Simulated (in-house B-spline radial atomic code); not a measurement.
U⁵⁵⁺ (Z = 92, 37 electrons); electrons: [Kr] 4d1 (open shells shared over both j by 2j + 1). Computed with an in-house B-spline radial code: Dirac-Hartree-Fock, average of configuration, Fermi nucleus, basis-set limit.

```
Z = 92
electrons = 37.0
configuration = 1s2 2s2 2p6 3s2 3p6 3d10 4s2 4p6 4d1
hamiltonian = dirac
method = hf
spin_polarised = False
nucleus = fermi
rms_radius = 5.8571
mass_number = 238
atomic_mass = 238.050786936
speed_of_light = 137.035999084
```

Wanted: the large and small radial components of the 4p1/2 spinor.

The spinor has κ = 1: the large component has l = 1 and 2 radial nodes (r = 0.0530 and 0.161 bohr), the small one has l = 0. The small component carries 0.45 % of the norm; ⟨r⟩ = 0.288 bohr and the eigenvalue is −3838 eV.

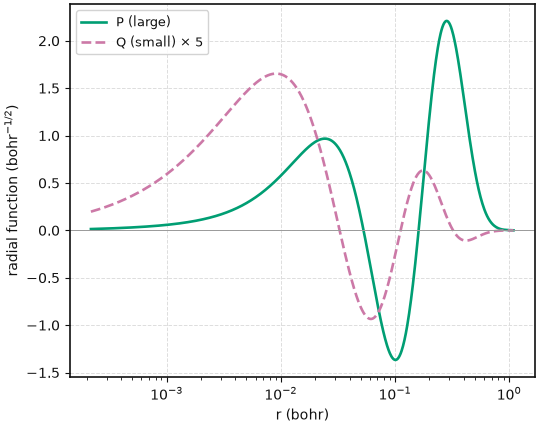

Time and hardware: the run behind this took 0.6 s of wall time on one thread (processor not recorded).
